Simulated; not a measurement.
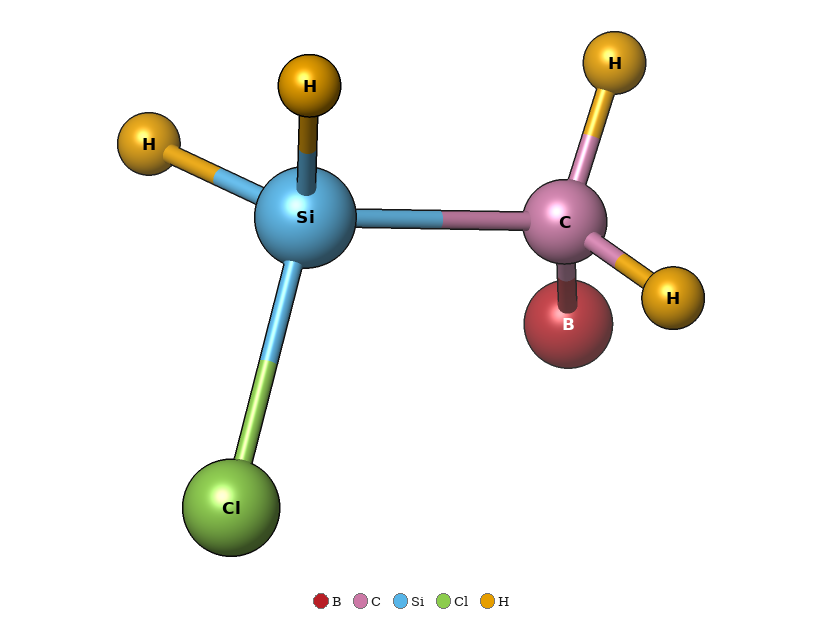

The computed structure is the end point of a PBE0-D4/def2-TZVP optimisation. No frequency run is at hand to confirm it as a minimum. Level of theory: RKS PBE0-D4/def2-TZVPP.

Predict the main results.

The species is CH₄BClSi.
- HOMO energy (Kohn–Sham orbital): −6.27 eV
- LUMO energy (Kohn–Sham orbital): −1.61 eV
- HOMO–LUMO gap: 4.66 eV
- dispersion correction: −16.4 kJ/mol

The PBE0-D4/def2-TZVPP run behind this (8 atoms in its input) took 3.6 s (wall time) on 2 threads of Arm Neoverse V1. The host was shared with other jobs. The program was a development build.
